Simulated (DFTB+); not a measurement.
Run report: Si₃H₇SCl, geometry relaxation

System: Si₃H₇SCl, SMILES [SiH3][SiH2]S[SiH2]Cl.
Method: GFN2-xTB, R-SCC, dispersion built in (DFTB+ 25.1).

The geometry comes from this level: GFN2-xTB.

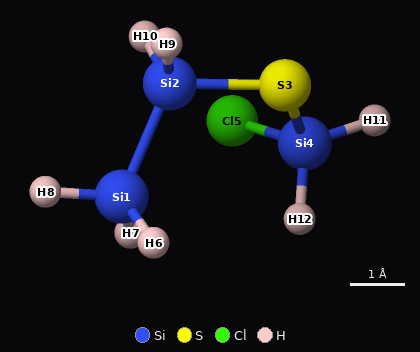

Fig. 1: The structure as given in the input (ball-and-stick view, seen at a tilt; atoms are numbered from 1 in the order of the input).

Input file (dftb_in.hsd)
```
Geometry = GenFormat {
  <<< "geo.gen"
}
Driver = ConjugateGradient {
  MovedAtoms = 1:-1
  MaxForceComponent = 0.001
  MaxSteps = 100
  AppendGeometries = Yes
}
Hamiltonian = xTB {
  Method = "GFN2-xTB"
  Charge = 0
}
Analysis {
  PrintForces = Yes
}
Options {
  WriteResultsTag = Yes
}
ParserOptions {
  ParserVersion = 14
}
```

File geo.gen
```
12 C
Si S Cl H
   1  1     -1.056360      0.983660      1.385310
   2  1      1.147440      0.590490      0.796310
   3  2      1.413470     -1.380610     -0.104580
   4  1      0.062410     -1.471760     -1.748720
   5  3     -0.035330      0.288960     -2.733340
   6  4     -1.596470     -0.042570      2.282400
   7  4     -1.946000      1.036900      0.219940
   8  4     -1.147000      2.273310      2.072450
   9  4      2.111910      0.465290      1.884380
  10  4      1.711570      1.515570     -0.187150
  11  4      0.606920     -2.495250     -2.618510
  12  4     -1.272560     -1.763990     -1.248490
```

Launch command:
```bash
dftb+ > dftb.out
```

Log
```
|  DFTB+ development version (commit: a23bfb2)

Reading input file 'dftb_in.hsd'
Parser version: 14

--------------------------------------------------------------------------------
WARNING!
-> This driver is deprecated and will be removed in future versions.
Please use the GeometryOptimisation driver instead.
Path: dftbplusinput/Driver/ConjugateGradient
Line: 4-9 (File: dftb_in.hsd)

Processed input in HSD format written to 'dftb_pin.hsd'

Starting initialization...
--------------------------------------------------------------------------------
OpenMP threads:              1
Chosen random seed:          2141161703
Current stacksize:           unlimited
Mode:                        Conjugate gradient relaxation
Self consistent charges:     Yes
SCC-tolerance:                 0.100000E-04
Max. scc iterations:                    100
Shell resolved Hubbard:      Yes
Spin polarisation:           No
Nr. of up electrons:            16.000000
Nr. of down electrons:          16.000000
Periodic boundaries:         No
Electronic solver:           Relatively robust
Mixer:                       Broyden mixer
Mixing parameter:                  0.200000
Nr. of chrg. vec. in memory:            100
Max. SCC-cycles:                        100
Nr. of moved atoms:                      12
Max. nr. of geometry steps:             100
Force tolerance:               0.100000E-02
tblite library version:      0.3.0
-> parametrization:          GFN2-xTB
-> repulsion:                Yes
-> dispersion:               Yes
-> halogen bonding:          No
-> electrostatics:           Yes
   -> isotropic:             Yes
   -> anisotropic:           Yes
   -> third-order:           Yes
Electronic temperature:              0.950045E-03 H      0.258520E-01 eV
Initial charges:             Set automatically (system chrg:   0.000E+00)
Included shells:            Si:  s, p, d
                             S:  s, p, d
                            Cl:  s, p, d
                             H:  s
Extra options:
                             Mulliken analysis
Force type                   original

--------------------------------------------------------------------------------

***  Geometry step: 0

 iSCC Total electronic   Diff electronic      SCC error
    1   -0.16396017E+02    0.00000000E+00    0.13459360E+01
    2   -0.16652229E+02   -0.16396017E+02    0.89098878E+00
    3   -0.16710186E+02   -0.25621128E+00    0.33553079E+00
    4   -0.16699793E+02   -0.57957572E-01    0.44464362E+00
    5   -0.16728678E+02    0.10393461E-01    0.10017043E+00
    6   -0.16726280E+02   -0.28884739E-01    0.14347822E+00
    7   -0.16727742E+02    0.23971885E-02    0.73932537E-01
    8   -0.16728355E+02   -0.14617967E-02    0.29070359E-01
    9   -0.16728752E+02   -0.61333477E-03    0.23441298E-01
   10   -0.16729301E+02   -0.39670878E-03    0.14226389E-01
   11   -0.16729307E+02   -0.54894147E-03    0.14662393E-01
   12   -0.16729275E+02   -0.61552737E-05    0.25896055E-02
   13   -0.16729258E+02    0.32316543E-04    0.11686184E-02
   14   -0.16729264E+02    0.16941642E-04    0.10390987E-02
   15   -0.16729252E+02   -0.63591819E-05    0.50435558E-03
   16   -0.16729257E+02    0.12255309E-04    0.58344749E-03
   17   -0.16729263E+02   -0.49391008E-05    0.34975844E-03
   18   -0.16729265E+02   -0.59626084E-05    0.22194899E-03
   19   -0.16729264E+02   -0.15722813E-05    0.74392101E-04
   20   -0.16729263E+02    0.31415357E-06    0.19775942E-04
   21   -0.16729263E+02    0.10996303E-05    0.10131141E-04
   22   -0.16729263E+02    0.13475833E-06    0.84118459E-05

Total Energy:                      -16.6459197522 H         -452.9585 eV
Extrapolated to 0K:                -16.6459197522 H         -452.9585 eV
Total Mermin free energy:          -16.6459197522 H         -452.9585 eV
Force related energy:              -16.6459197522 H         -452.9585 eV

Maximal force component:             0.219334E-03
Averaged force norm:                 0.142884E-03

Geometry converged

--------------------------------------------------------------------------------
--------------------------------------------------------------------------------
SCC                                    +       0.03 ( 80.7%)       0.05 ( 86.5%)
--------------------------------------------------------------------------------
Missing                                +       0.01 ( 19.3%)       0.01 ( 13.5%)
Total                                  =       0.03 (100.0%)       0.05 (100.0%)
--------------------------------------------------------------------------------
```

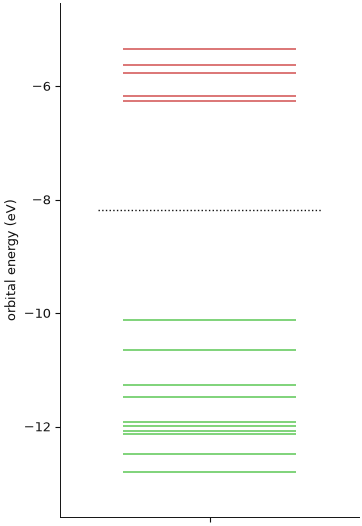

Fig. 2: Orbital energies near the frontier; the dotted line parts filled from empty levels, and levels within 0.02 eV of each other stand side by side. Highest filled −10.13 eV, lowest empty −6.26 eV, 3.87 eV apart.

Results in brief

```json
{"quantity": "outcome", "value": "converged"}
{"quantity": "Mermin free energy", "value": "−16.645920 hartree"}
{"quantity": "basis functions", "value": "52"}
{"quantity": "largest force", "value": "0.014 eV/Å"}
{"quantity": "HOMO", "value": "−10.13 eV"}
{"quantity": "LUMO", "value": "−6.26 eV"}
{"quantity": "dipole moment", "value": "2.22 D"}
{"quantity": "hardware", "value": "1 thread of Intel Xeon (Sapphire Rapids), 32 GiB of memory available, shared host"}
{"quantity": "peak memory", "value": "0.072 GiB"}
```

Remarks

Settings chosen away from the usual ones: optimiser.

Time and hardware: the DFTB+ run behind this (12 atoms in its input) took 0.1 s (wall time) on one thread of Intel Xeon Platinum 8488C (Sapphire Rapids). The machine was shared with other jobs, which can slow a run.
